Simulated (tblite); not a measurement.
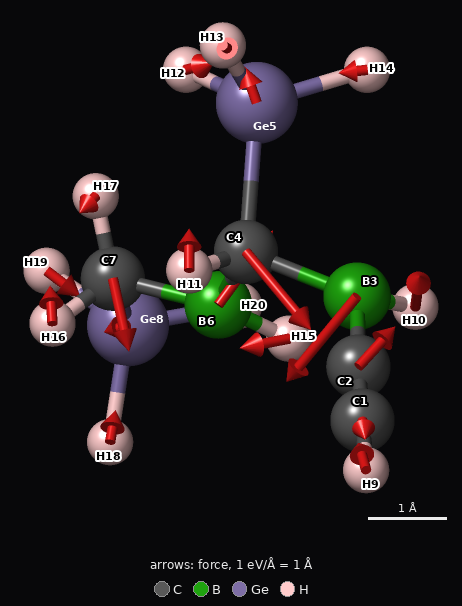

Starting geometry of C4H12B2Ge2 with the computed forces as red arrows. Style: ball-and-stick. Shown from a free direction.

Level of theory: GFN2-xTB geometry optimisation, gas phase (tblite). 

Question: What follows when this structure is relaxed?

Answer: It isn't relaxed: the largest force vector, on B3, is 1.58 eV/Å. The final displacements have little in common with the starting forces (cosine between the two patterns 0.20). The energy falls by 92.6 kJ/mol in 253 geometry steps. The largest move after the best rigid fit is that of H20, 3.80 Å. By element the largest moves are H 3.80 Å, C 1.51 Å, Ge 1.26 Å, B 0.85 Å. Some distances before and after: B3–C4 1.607 → 1.562 Å, Ge5–H12 1.544 → 1.505 Å, B3–H10 1.210 → 1.174 Å, Ge5–H13 1.536 → 1.506 Å. Among the angles between lasting bonds that change: C4–B3–H10 113.3° → 121.0°, B6–C7–H16 106.9° → 113.7°, C7–Ge8–H18 106.6° → 113.2°. Among other motions, groups turn about B6–C7 by about 90°, C4–B6 by about 50°, C4–Ge5 by about 35°.

A run of the GFN2-xTB geometry optimisation behind this (20 atoms in its input) took 3.9 s of wall time on one thread of Arm Neoverse N1, with a peak memory of 0.18 GiB. The host was shared with other jobs, which can slow a run.
